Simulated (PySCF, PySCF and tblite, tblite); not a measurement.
# C4H9NO: a path driven as rotation about a bond, and NMR exchange

Aim: the barrier and rate of rotation about a bond in C4H9NO (`CCN(C)C=O`), and what it does to NMR lines.

Computed with tblite 0.8.0 (tight binding) and PySCF 2.14.0 (DFT, with response routines of our own); each step states its level. Atoms count from 0 throughout.

## Step 1: The starting structure

15 atoms, charge 0, multiplicity 1; geometry from: force field or distance geometry start.

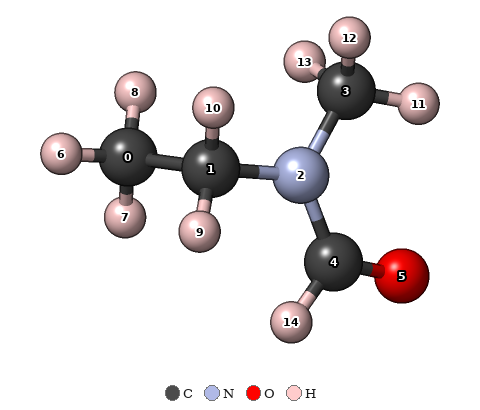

The starting geometry (carbon dark grey, nitrogen light blue, oxygen red, hydrogen pink), atoms numbered.

## Step 2: GFN2-xTB relaxation, start minimum

The job: settings as JSON, then the geometry in Å.

```
{"job": {"xc": "GFN2-xTB", "basis": "xTB", "kind": "relax"}, "charge": 0, "multiplicity": 1}
C      1.786200    -0.140700    -0.137400
C      0.648100     0.592400     0.575000
N     -0.650900     0.230900     0.067000
C     -1.263100    -1.007200     0.483200
C     -1.179800     0.894600    -1.026300
O     -2.179000     0.569700    -1.669700
H      2.748400     0.176700     0.258900
H      1.768700     0.084600    -1.205200
H      1.696900    -1.225400    -0.013000
H      0.791500     1.667000     0.470600
H      0.672000     0.365900     1.655800
H     -2.302700    -1.092700     0.153200
H     -1.248000    -1.066500     1.593900
H     -0.688300    -1.848200     0.067600
H     -0.604600     1.807000    -1.295600
```

On the command line:

```
$ OMP_NUM_THREADS=1 python ens_run.py task.json out
```

This one command runs the whole study; its stages follow in the order run.

The program printed:

```text
step      E/eV     max force
  0    -548.18644    2.174
  1    -548.24775    1.543
  2    -548.26381    0.573
  3    -548.27185    0.305
  4    -548.27832    0.228
  5    -548.28471    0.215
  6    -548.28755    0.146
  7    -548.28990    0.118
  8    -548.29100    0.103
  9    -548.29168    0.068
 10    -548.29216    0.047
 11    -548.29264    0.054
 12    -548.29312    0.071
 13    -548.29358    0.069
 14    -548.29401    0.048
 15    -548.29443    0.053
 16    -548.29484    0.049
 17    -548.29522    0.049
 18    -548.29556    0.046
 19    -548.29587    0.048
 20    -548.29624    0.062
 21    -548.29673    0.064
 22    -548.29735    0.065
 23    -548.29808    0.088
 24    -548.29879    0.085
 25    -548.29936    0.065
 26    -548.29973    0.043
 27    -548.29993    0.033
 28    -548.30007    0.030
 29    -548.30020    0.032
 30    -548.30033    0.030
 31    -548.30043    0.032
 32    -548.30054    0.031
 33    -548.30069    0.037
 34    -548.30087    0.046
 35    -548.30105    0.041
 36    -548.30118    0.031
 37    -548.30129    0.028
 38    -548.30142    0.035
 39    -548.30157    0.037
 40    -548.30168    0.027
 41    -548.30176    0.021
 42    -548.30184    0.026
 43    -548.30196    0.035
 44    -548.30213    0.036
 45    -548.30233    0.042
 46    -548.30254    0.039
 47    -548.30276    0.038
 48    -548.30299    0.042
 49    -548.30317    0.030
 50    -548.30326    0.017
 51    -548.30330    0.013
 52    -548.30333    0.015
 53    -548.30335    0.012
 54    -548.30336    0.008
 55    -548.30337    0.009
 56    -548.30338    0.008
 57    -548.30338    0.007
 58    -548.30339    0.006
 59    -548.30339    0.007
 60    -548.30340    0.006
 61    -548.30340    0.007
 62    -548.30341    0.005
 63    -548.30341    0.004
 64    -548.30341    0.004
 65    -548.30342    0.004
 66    -548.30342    0.005
 67    -548.30342    0.004
 68    -548.30342    0.005
 69    -548.30343    0.005
 70    -548.30343    0.006
 71    -548.30343    0.004
 72    -548.30343    0.004
 73    -548.30344    0.004
 74    -548.30344    0.004
 75    -548.30344    0.004
 76    -548.30344    0.004
 77    -548.30345    0.005
 78    -548.30345    0.007
 79    -548.30346    0.007
 80    -548.30346    0.005
 81    -548.30346    0.003
```

Gain 0.117 eV; displacement 0.12 Å root mean square.

## Step 3: Relaxed scan, rotation

The job: settings as JSON, then the geometry in Å.

```
{"job": {"xc": "GFN2-xTB", "basis": "xTB", "coordinate": [["t", [5, 4, 2, 1], 0.25], ["t", [5, 4, 2, 3], 0.25], ["t", [14, 4, 2, 1], 0.25], ["t", [14, 4, 2, 3], 0.25]], "kind": "drive"}, "charge": 0, "multiplicity": 1}
C      1.810490    -0.168991    -0.130185
C      0.657244     0.582585     0.534388
N     -0.628429     0.210967    -0.007587
C     -1.227120    -1.018852     0.455815
C     -1.235772     0.925837    -0.969142
O     -2.283828     0.644027    -1.499797
H      2.757751     0.170561     0.279827
H      1.807562     0.012273    -1.202303
H      1.725358    -1.238940     0.040258
H      0.794389     1.657812     0.390899
H      0.651380     0.378153     1.609773
H     -2.188849    -1.125467    -0.043007
H     -1.378221    -0.981952     1.536737
H     -0.599895    -1.878307     0.211677
H     -0.666474     1.838282    -1.229265
```

The program printed:

```text
point  coordinate     E/eV
  0     12.700     -548.25062
  1     26.900     -548.10186
  2     41.200     -547.86598
  3     55.900     -547.56909
  4     72.400     -547.35389
  5     88.700     -547.28428
  6    104.900     -547.36891
  7    120.600     -547.56008
  8    135.900     -547.81248
  9    150.500     -548.05064
 10    164.700     -548.23412
 11    178.800     -548.29510
```

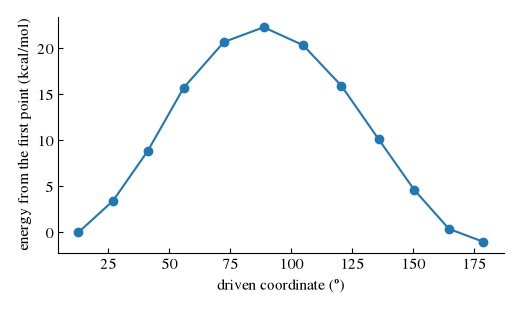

Energy along the scan.

## Step 4: Nudged elastic band, leg 1

Changed since step 3:

```diff
@@ -1,2 +1,2 @@
-{"job": {"xc": "GFN2-xTB", "basis": "xTB", "coordinate": [["t", [5, 4, 2, 1], 0.25], ["t", [5, 4, 2, 3], 0.25], ["t", [14, 4, 2, 1], 0.25], ["t", [14, 4, 2, 3], 0.25]], "kind": "drive"}, "charge": 0, "multiplicity": 1}
+{"job": {"xc": "GFN2-xTB", "basis": "xTB", "kind": "neb"}, "charge": 0, "multiplicity": 1}
 C      1.810490    -0.168991    -0.130185
```

The program printed:

```text
image   E - E0 / eV
  0       0.0000
  1       0.1885
  2       0.7535
  3       1.0192
  4       0.5294
  5       0.0539
  6       0.0051
```

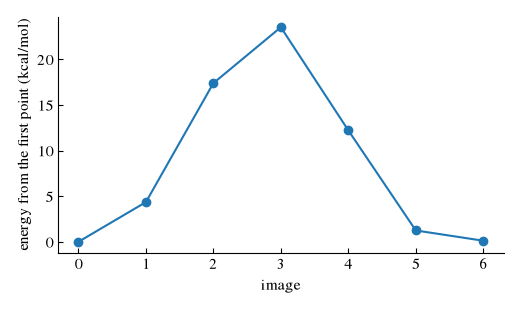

Energy along the band.

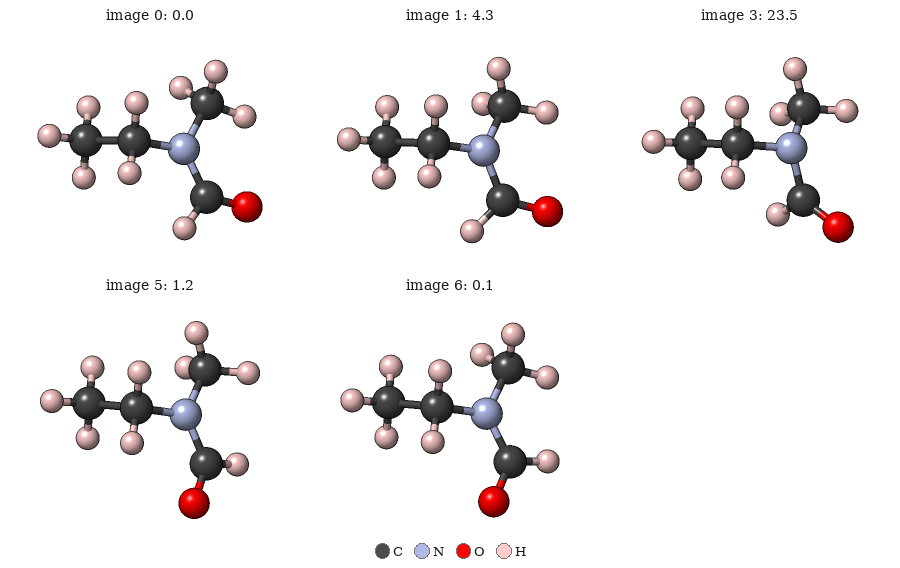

Images along the band, with energies in kcal/mol.

## Step 5: Saddle search, leg 1

The job: settings as JSON, then the geometry in Å.

```
{"job": {"xc": "GFN2-xTB", "basis": "xTB", "kind": "saddle"}, "charge": 0, "multiplicity": 1}
C      1.684235    -0.082492    -0.041867
C      0.553798     0.683806     0.651785
N     -0.811792     0.341127     0.271478
C     -1.137583    -1.070153     0.363554
C     -1.172318     0.852895    -0.999040
O     -2.043862     1.643958    -1.170589
H      2.637330     0.302476     0.311160
H      1.647318     0.040522    -1.121570
H      1.638949    -1.142933     0.193252
H      0.669827     1.755045     0.467615
H      0.620159     0.520459     1.731571
H     -2.212205    -1.185695     0.226236
H     -0.872588    -1.417938     1.360217
H     -0.620349    -1.686978    -0.385238
H     -0.580920     0.445900    -1.858565
```

The program printed:

```text
step      E/eV     max force
  0    -547.28427   0.0142
  1    -547.28729   0.0877
  2    -547.28635   0.0281
  3    -547.28731   0.0234
  4    -547.28768   0.0550
  5    -547.28761   0.0086
  6    -547.28782   0.0095
  7    -547.28787   0.0112
  8    -547.28788   0.0000
lowest wavenumbers (cm-1): -282.1 81.1 188.4 217.9 246.6 253.5
```

Point group C1; 1 imaginary mode, 282i cm⁻¹, carried by H14, O5, C4. Steps downhill from it reached both ends.

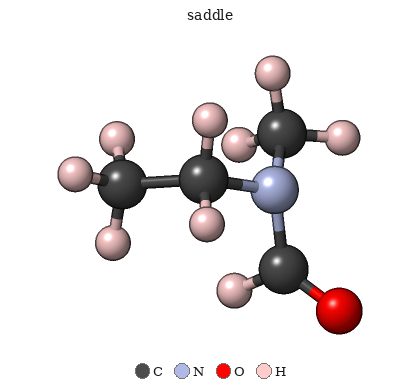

The saddle point.

## Step 6: Saddle search, other pyramid

The job: settings as JSON, then the geometry in Å.

```
{"job": {"xc": "GFN2-xTB", "basis": "xTB", "kind": "saddle"}, "charge": 0, "multiplicity": 1}
C     -3.121778     0.471711     1.340049
C     -1.909431    -0.362925     0.915943
N     -0.811353     0.345229     0.269439
C     -0.229374     1.416791     1.057459
C     -1.140417     0.815917    -1.025719
O     -2.006346     1.600719    -1.246970
H     -3.848177    -0.179052     1.819554
H     -3.600788     0.940726     0.484218
H     -2.835212     1.243559     2.050080
H     -2.227483    -1.146784     0.223494
H     -1.480214    -0.848306     1.797370
H      0.709600     1.715596     0.592471
H     -0.020769     1.035328     2.055062
H     -0.877777     2.301240     1.137448
H     -0.531009     0.375518    -1.855441
```

The program printed:

```text
step      E/eV     max force
  0    -547.29863   0.6058
  1    -547.31924   0.1690
  2    -547.32246   0.0353
  3    -547.32211   0.0821
  4    -547.32266   0.0065
  5    -547.32268   0.0102
  6    -547.32270   0.0010
lowest wavenumbers (cm-1): -318.9 110.5 189.3 196.4 249.7 255.9
```

Point group C1; 1 imaginary mode, 319i cm⁻¹, carried by H14, O5, C4. Steps downhill from it reached both ends.

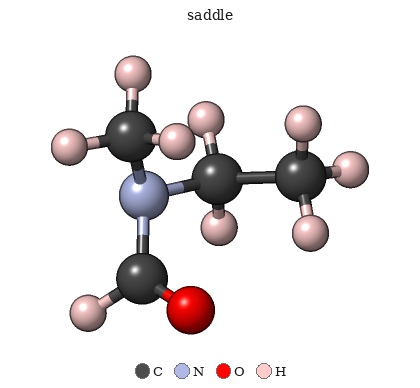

The saddle point.

## Step 7: Shieldings, start: PBE0/pcSseg-1 in acetonitrile

The job: settings as JSON, then the geometry in Å.

```
{"job": {"kind": "nmr", "xc": "PBE0", "basis": "pcSseg-1", "solvent": "acetonitrile", "pop": false}, "charge": 0, "multiplicity": 1}
C      1.810490    -0.168991    -0.130185
C      0.657244     0.582585     0.534388
N     -0.628429     0.210967    -0.007587
C     -1.227120    -1.018852     0.455815
C     -1.235772     0.925837    -0.969142
O     -2.283828     0.644027    -1.499797
H      2.757751     0.170561     0.279827
H      1.807562     0.012273    -1.202303
H      1.725358    -1.238940     0.040258
H      0.794389     1.657812     0.390899
H      0.651380     0.378153     1.609773
H     -2.188849    -1.125467    -0.043007
H     -1.378221    -0.981952     1.536737
H     -0.599895    -1.878307     0.211677
H     -0.666474     1.838282    -1.229265
```

The program printed:

```text
coarse grid: 12072 points
cycle   1  E = -287.3041270274  dE =  7.810e-01  |g| = 8.002e-01  |ddm| = 3.226e+00
cycle   2  E = -286.9758119749  dE =  3.283e-01  |g| = 1.529e+00  |ddm| = 1.715e+00
cycle   3  E = -287.4217425999  dE = -4.459e-01  |g| = 1.539e-01  |ddm| = 1.270e+00
cycle   4  E = -287.4263607090  dE = -4.618e-03  |g| = 6.614e-02  |ddm| = 1.568e-01
cycle   5  E = -287.4272457204  dE = -8.850e-04  |g| = 1.792e-02  |ddm| = 4.812e-02
cycle   6  E = -287.4273119342  dE = -6.621e-05  |g| = 3.933e-03  |ddm| = 1.239e-02
cycle   7  E = -287.4273148297  dE = -2.895e-06  |g| = 9.268e-04  |ddm| = 2.510e-03
final grid: 115384 points
cycle   8  E = -287.4713898167  dE = -2.296e-05  |g| = 1.185e-02  |ddm| = 2.371e-02
cycle   9  E = -287.4713324037  dE =  5.741e-05  |g| = 2.097e-02  |ddm| = 2.203e-02
cycle  10  E = -287.4714183959  dE = -8.599e-05  |g| = 2.381e-03  |ddm| = 1.487e-02
cycle  11  E = -287.4714195689  dE = -1.173e-06  |g| = 1.742e-04  |ddm| = 1.517e-03
cycle  12  E = -287.4714195740  dE = -5.131e-09  |g| = 9.167e-05  |ddm| = 2.043e-04
cycle  13  E = -287.4714195758  dE = -1.748e-09  |g| = 2.130e-05  |ddm| = 8.547e-05
cycle  14  E = -287.4714195759  dE = -7.844e-11  |g| = 8.202e-06  |ddm| = 1.769e-05
converged SCF energy = -287.4714195759

GIAO shielding tensors (ppm)
atom      isotropic    diamagn.    paramagn.     s11        s22        s33       span
  0 C      170.489     248.763     -78.274    148.926    174.800    187.741     38.815
  1 C      140.613     246.036    -105.424    117.690    131.852    172.296     54.607
  2 N      121.732     333.100    -211.368     -2.765    171.994    195.967    198.731
  3 C      158.826     247.000     -88.174    131.974    158.446    186.057     54.083
  4 C       21.040     247.629    -226.589    -61.463     41.667     82.915    144.378
  5 O      -30.589     401.284    -431.873   -296.248   -130.852    335.334    631.581
  6 H       30.594      29.022       1.572     26.508     27.391     37.884     11.376
  7 H       30.878      30.817       0.062     26.972     29.158     36.505      9.534
  8 H       29.991      30.829      -0.838     25.303     29.626     35.045      9.742
  9 H       28.018      31.086      -3.068     23.496     27.487     33.070      9.574
 10 H       28.512      30.925      -2.413     23.921     28.079     33.537      9.615
 11 H       27.470      30.745      -3.275     22.436     27.790     32.182      9.746
 12 H       29.406      29.719      -0.313     24.571     27.162     36.486     11.915
 13 H       29.005      30.708      -1.702     23.591     28.169     35.256     11.665
 14 H       23.532      29.404      -5.872     19.637     24.617     26.343      6.706
```

Wall time 17 s (1 thread of Intel Xeon Platinum 8488C, shared host); peak memory 0.82 GiB.

Key values: HOMO -7.01 eV, LUMO 0.78 eV; dipole 5.36 D.

## Step 8: Shieldings: PBE0/pcSseg-1 in acetonitrile

The job: settings as JSON, then the geometry in Å.

```
{"job": {"kind": "nmr", "xc": "PBE0", "basis": "pcSseg-1", "solvent": "acetonitrile", "pop": false}, "charge": 0, "multiplicity": 1}
C     -3.109767     0.476378     1.348405
C     -1.905198    -0.363054     0.923578
N     -0.809225     0.349963     0.266882
C     -0.238589     1.430248     1.059404
C     -1.164280     0.799763    -1.034156
O     -2.013612     1.592700    -1.306978
H     -3.888550    -0.178625     1.730698
H     -3.505807     1.030120     0.500595
H     -2.837725     1.180388     2.130939
H     -2.228174    -1.141120     0.225486
H     -1.466629    -0.854970     1.796961
H      0.676302     1.764940     0.570187
H      0.013141     1.034376     2.041646
H     -0.909923     2.289292     1.174031
H     -0.542489     0.314867    -1.813223
```

The program printed:

```text
coarse grid: 12072 points
cycle   1  E = -287.2680760878  dE =  7.124e-01  |g| = 7.599e-01  |ddm| = 3.249e+00
cycle   2  E = -287.0149291107  dE =  2.531e-01  |g| = 1.394e+00  |ddm| = 1.297e+00
cycle   3  E = -287.3781992141  dE = -3.633e-01  |g| = 1.316e-01  |ddm| = 9.179e-01
cycle   4  E = -287.3816693565  dE = -3.470e-03  |g| = 5.178e-02  |ddm| = 1.401e-01
cycle   5  E = -287.3822253171  dE = -5.560e-04  |g| = 1.082e-02  |ddm| = 4.154e-02
cycle   6  E = -287.3822453754  dE = -2.006e-05  |g| = 3.975e-03  |ddm| = 8.558e-03
cycle   7  E = -287.3822485170  dE = -3.142e-06  |g| = 8.406e-04  |ddm| = 3.003e-03
final grid: 115384 points
cycle   8  E = -287.4278089487  dE = -1.696e-05  |g| = 1.240e-02  |ddm| = 2.336e-02
cycle   9  E = -287.4277529254  dE =  5.602e-05  |g| = 2.140e-02  |ddm| = 2.064e-02
cycle  10  E = -287.4278396178  dE = -8.669e-05  |g| = 2.323e-03  |ddm| = 1.309e-02
cycle  11  E = -287.4278407469  dE = -1.129e-06  |g| = 1.460e-04  |ddm| = 1.468e-03
cycle  12  E = -287.4278407509  dE = -3.986e-09  |g| = 6.247e-05  |ddm| = 1.727e-04
cycle  13  E = -287.4278407517  dE = -8.043e-10  |g| = 1.895e-05  |ddm| = 6.691e-05
converged SCF energy = -287.4278407517

GIAO shielding tensors (ppm)
atom      isotropic    diamagn.    paramagn.     s11        s22        s33       span
  0 C      175.621     247.816     -72.195    159.121    179.523    188.218     29.096
  1 C      139.373     244.476    -105.103    108.606    141.602    167.912     59.306
  2 N      186.180     328.374    -142.194    135.458    173.659    249.422    113.964
  3 C      151.396     247.704     -96.308    124.181    147.072    182.936     58.755
  4 C      -13.886     252.254    -266.140   -107.279    -14.158     79.779    187.059
  5 O     -276.691     399.598    -676.289   -732.032   -422.604    324.564   1056.596
  6 H       30.985      26.593       4.392     26.769     28.049     38.137     11.368
  7 H       30.295      29.839       0.456     25.123     29.697     36.065     10.942
  8 H       30.056      29.027       1.029     25.848     29.536     34.783      8.935
  9 H       28.587      31.177      -2.590     23.015     28.724     34.022     11.007
 10 H       28.765      31.280      -2.515     23.223     28.400     34.671     11.449
 11 H       28.916      31.124      -2.209     24.465     26.903     35.378     10.913
 12 H       29.397      31.348      -1.952     25.921     26.841     35.428      9.507
 13 H       28.910      31.024      -2.114     24.310     28.088     34.332     10.021
 14 H       22.121      30.194      -8.073     17.717     21.778     26.868      9.151
```

Run time: 15 s. Hardware: 1 thread of Intel Xeon Platinum 8488C, shared host; peak memory 0.83 GiB.

In short: HOMO -6.66 eV, LUMO -0.83 eV; dipole 2.32 D.

## Step 9: Shieldings, end: PBE0/pcSseg-1 in acetonitrile

The job: settings as JSON, then the geometry in Å.

```
{"job": {"kind": "nmr", "xc": "PBE0", "basis": "pcSseg-1", "solvent": "acetonitrile", "pop": false}, "charge": 0, "multiplicity": 1}
C      1.819140     0.014934     0.010687
C      0.545353     0.628289     0.585109
N     -0.653050     0.134353    -0.064111
C     -1.079898    -1.203621     0.247642
C     -1.308679     0.920017    -0.934044
O     -0.994100     2.045730    -1.239023
H      2.686951     0.471072     0.478937
H      1.867598     0.195731    -1.060132
H      1.856902    -1.057184     0.189351
H      0.557135     1.709420     0.428381
H      0.475718     0.421257     1.658182
H     -2.035437    -1.405968    -0.232994
H     -1.197601    -1.317753     1.328392
H     -0.351652    -1.939719    -0.102204
H     -2.202563     0.420999    -1.354754
```

The program printed:

```text
coarse grid: 12072 points
cycle   1  E = -287.3048532373  dE =  7.833e-01  |g| = 7.998e-01  |ddm| = 3.226e+00
cycle   2  E = -286.9754656275  dE =  3.294e-01  |g| = 1.530e+00  |ddm| = 1.727e+00
cycle   3  E = -287.4224648993  dE = -4.470e-01  |g| = 1.525e-01  |ddm| = 1.275e+00
cycle   4  E = -287.4269606721  dE = -4.496e-03  |g| = 6.678e-02  |ddm| = 1.557e-01
cycle   5  E = -287.4278655862  dE = -9.049e-04  |g| = 1.786e-02  |ddm| = 4.861e-02
cycle   6  E = -287.4279315271  dE = -6.594e-05  |g| = 3.862e-03  |ddm| = 1.231e-02
cycle   7  E = -287.4279343089  dE = -2.782e-06  |g| = 9.360e-04  |ddm| = 2.464e-03
final grid: 115384 points
cycle   8  E = -287.4713502572  dE = -2.087e-05  |g| = 1.169e-02  |ddm| = 2.272e-02
cycle   9  E = -287.4712952874  dE =  5.497e-05  |g| = 2.057e-02  |ddm| = 2.156e-02
cycle  10  E = -287.4713779876  dE = -8.270e-05  |g| = 2.385e-03  |ddm| = 1.467e-02
cycle  11  E = -287.4713791624  dE = -1.175e-06  |g| = 1.728e-04  |ddm| = 1.517e-03
cycle  12  E = -287.4713791674  dE = -4.989e-09  |g| = 9.126e-05  |ddm| = 2.018e-04
cycle  13  E = -287.4713791692  dE = -1.742e-09  |g| = 2.095e-05  |ddm| = 8.355e-05
cycle  14  E = -287.4713791692  dE = -7.878e-11  |g| = 7.986e-06  |ddm| = 1.745e-05
converged SCF energy = -287.4713791692

GIAO shielding tensors (ppm)
atom      isotropic    diamagn.    paramagn.     s11        s22        s33       span
  0 C      173.268     248.530     -75.262    153.780    177.867    188.156     34.377
  1 C      146.881     247.444    -100.563    116.186    153.314    171.144     54.958
  2 N      121.336     334.013    -212.677    -18.089    171.901    210.196    228.285
  3 C      152.459     246.120     -93.661    128.524    141.538    187.313     58.789
  4 C       21.303     246.134    -224.831    -60.390     44.610     79.690    140.079
  5 O      -27.281     403.360    -430.641   -289.306   -127.531    334.995    624.301
  6 H       30.645      29.132       1.512     26.428     27.471     38.034     11.606
  7 H       30.907      31.005      -0.098     26.691     29.287     36.743     10.051
  8 H       30.043      30.809      -0.766     25.112     29.585     35.432     10.319
  9 H       27.236      32.061      -4.825     22.545     27.659     31.505      8.961
 10 H       29.074      31.308      -2.233     23.971     28.199     35.053     11.083
 11 H       28.354      29.778      -1.423     24.861     26.679     33.523      8.662
 12 H       28.914      29.630      -0.716     24.627     26.633     35.482     10.855
 13 H       28.460      30.476      -2.016     23.391     27.590     34.398     11.006
 14 H       23.589      28.578      -4.989     19.581     24.720     26.467      6.886
```

It took 16 s on 1 thread of Intel Xeon Platinum 8488C, shared host; peak memory 0.85 GiB.

This run: HOMO -7.02 eV, LUMO 0.83 eV; dipole 5.31 D.

## Step 10: Single-point energy, saddle of leg 1: PBE0/pcSseg-1 in acetonitrile

The job: settings as JSON, then the geometry in Å.

```
{"job": {"kind": "sp", "xc": "PBE0", "basis": "pcSseg-1", "solvent": "acetonitrile", "pop": false}, "charge": 0, "multiplicity": 1}
C      1.684910    -0.047074    -0.069735
C      0.552075     0.673830     0.667321
N     -0.811353     0.345229     0.269439
C     -1.161281    -1.058256     0.394745
C     -1.140417     0.815917    -1.025719
O     -2.006346     1.600719    -1.246970
H      2.636986     0.280883     0.339003
H      1.676431     0.181208    -1.132603
H      1.611658    -1.124044     0.059816
H      0.662735     1.754339     0.543499
H      0.618369     0.450439     1.736169
H     -2.242517    -1.153572     0.299806
H     -0.864881    -1.399146     1.384787
H     -0.685361    -1.695988    -0.364117
H     -0.531009     0.375518    -1.855441
```

The program printed:

```text
coarse grid: 12072 points
cycle   1  E = -287.2684972158  dE =  7.242e-01  |g| = 7.663e-01  |ddm| = 3.246e+00
cycle   2  E = -287.0150211560  dE =  2.535e-01  |g| = 1.400e+00  |ddm| = 1.345e+00
cycle   3  E = -287.3803161618  dE = -3.653e-01  |g| = 1.303e-01  |ddm| = 9.514e-01
cycle   4  E = -287.3837503993  dE = -3.434e-03  |g| = 5.208e-02  |ddm| = 1.423e-01
cycle   5  E = -287.3843167504  dE = -5.664e-04  |g| = 1.110e-02  |ddm| = 4.281e-02
cycle   6  E = -287.3843381899  dE = -2.144e-05  |g| = 3.970e-03  |ddm| = 8.654e-03
cycle   7  E = -287.3843412519  dE = -3.062e-06  |g| = 8.858e-04  |ddm| = 2.963e-03
final grid: 115384 points
cycle   8  E = -287.4293093852  dE = -1.858e-05  |g| = 1.268e-02  |ddm| = 2.416e-02
cycle   9  E = -287.4292481582  dE =  6.123e-05  |g| = 2.219e-02  |ddm| = 2.147e-02
cycle  10  E = -287.4293411247  dE = -9.297e-05  |g| = 2.169e-03  |ddm| = 1.380e-02
cycle  11  E = -287.4293421202  dE = -9.954e-07  |g| = 1.462e-04  |ddm| = 1.393e-03
cycle  12  E = -287.4293421243  dE = -4.180e-09  |g| = 6.034e-05  |ddm| = 1.689e-04
cycle  13  E = -287.4293421251  dE = -7.344e-10  |g| = 1.904e-05  |ddm| = 6.373e-05
converged SCF energy = -287.4293421251
```

Run time: 8.7 s. Hardware: 1 thread of Intel Xeon Platinum 8488C, shared host; peak memory 0.61 GiB.

In short: HOMO -6.65 eV, LUMO -0.72 eV; dipole 4.42 D.

(Continued in part 2 of 2.)
